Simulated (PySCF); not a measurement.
## Electronic structure of C$_{4}$H$_{4}$BF$_{3}$ in real space

```yaml
atoms:
  - { symbol: F, position_ang: [1.9816, 0.4913, 1.7893] }
  - { symbol: C, position_ang: [1.8799, 0.1615, 0.4959] }
  - { symbol: C, position_ang: [0.7384, -0.2273, -0.0344] }
  - { symbol: C, position_ang: [-0.0270, -0.6418, -1.1909] }
  - { symbol: C, position_ang: [-0.6994, -0.4759, 0.1871] }
  - { symbol: B, position_ang: [-1.5905, 0.7618, 0.4399] }
  - { symbol: F, position_ang: [-1.4337, 1.8760, -0.2598] }
  - { symbol: F, position_ang: [-2.5411, 0.7638, 1.3589] }
  - { symbol: H, position_ang: [2.8258, 0.2497, -0.0440] }
  - { symbol: H, position_ang: [-0.2637, 0.1001, -1.9614] }
  - { symbol: H, position_ang: [0.0851, -1.6673, -1.5575] }
  - { symbol: H, position_ang: [-0.9589, -1.3970, 0.7212] }
```

Geometry: PBE0-D3(BJ)/ma-def2-SVP.

These are results of DFT single point, gas phase, functional wB97X (PySCF 2.14.0, density-fitted response routines), not measurements.

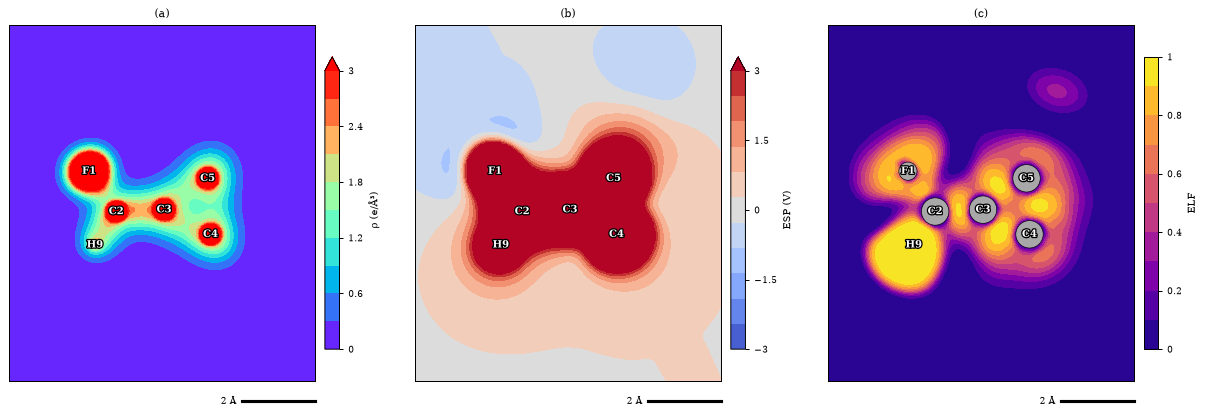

Figure 1. (a) electron density; (b) electrostatic potential; (c) electron localisation function on the plane of atoms C3, C5 and C4. Grey discs cover the atomic cores in the ELF map.

> What do the fields say about this system?

The section cuts through F, C and H sites.
C–C (1.32 Å): ρ is about 2.3 e/Å³ halfway; the ELF peaks at about 0.90 between the atoms (a short, multiple covalent bond).
C–F (1.34 Å): the density is about 2.3 e/Å³ at the midpoint; the ELF peaks at about 0.85 between the atoms: a polar covalent bond.
C–H (1.09 Å): ρ at the midpoint is about 2 e/Å³; the ELF climbs to about 1 towards the hydrogen, as it does in any bond to H: an ordinary covalent bond to hydrogen.
C–C (1.45 Å): ρ is about 1.8 e/Å³ halfway; the ELF peaks at about 0.90 between the atoms; localised, covalent bonding.
The ELF also peaks beside F1, away from the bonds: lone-pair regions.
In this plane, outside the dense part of the molecule, the potential is most negative (−0.9 V) near F1.

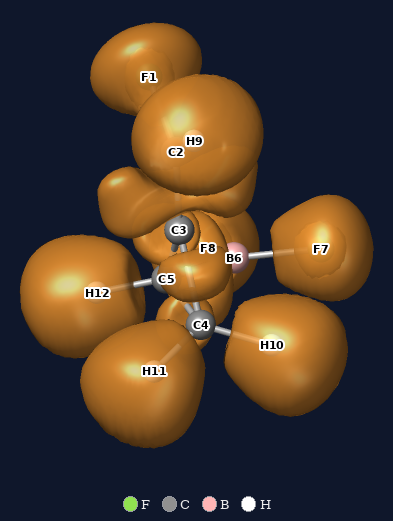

Figure 2. Isosurface of the electron localisation function at 0.75 (orange), seen at an oblique angle. Only the valence region is drawn (cores and ρ < 0.01 e/Å³ removed).

> Where are the electrons localised?

The surface consists of one region between bonded B–C atoms (shared pairs), four regions between bonded C–C atoms (shared pairs), four regions around hydrogen nuclei and three regions on F in which the atom's valence shell and bonds are merged.


 B–F (1.32 Å): the ELF peaks at about 0.85 between the atoms, as expected for a shared but strongly polarised pair.

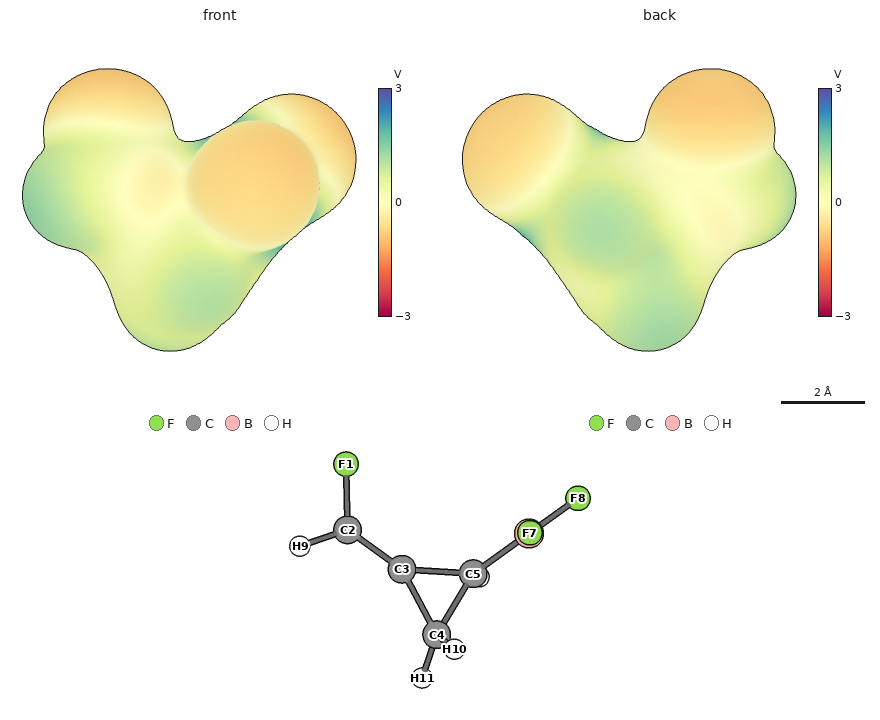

Figure 3. The molecular electrostatic potential painted on the density surface at 0.002 e/bohr³, seen from the front and from behind; red is negative and blue positive. The bare structure is drawn below in the same view.

> Which sites attract a positive test charge, and which a negative one?

A positive charge is drawn to the negative regions and a negative charge to the positive ones. The most negative region (about −0.8 V, or −18 kcal/mol for a unit charge) lies over F1, F7 and F8, the most positive (about +2.0 V, or +46 kcal/mol for a unit charge) over B6.

The PySCF run behind this (12 atoms in its input) took 15 s (wall time) on one thread of Arm Neoverse V1, with a peak memory of 0.85 GiB. The host was shared with other jobs.
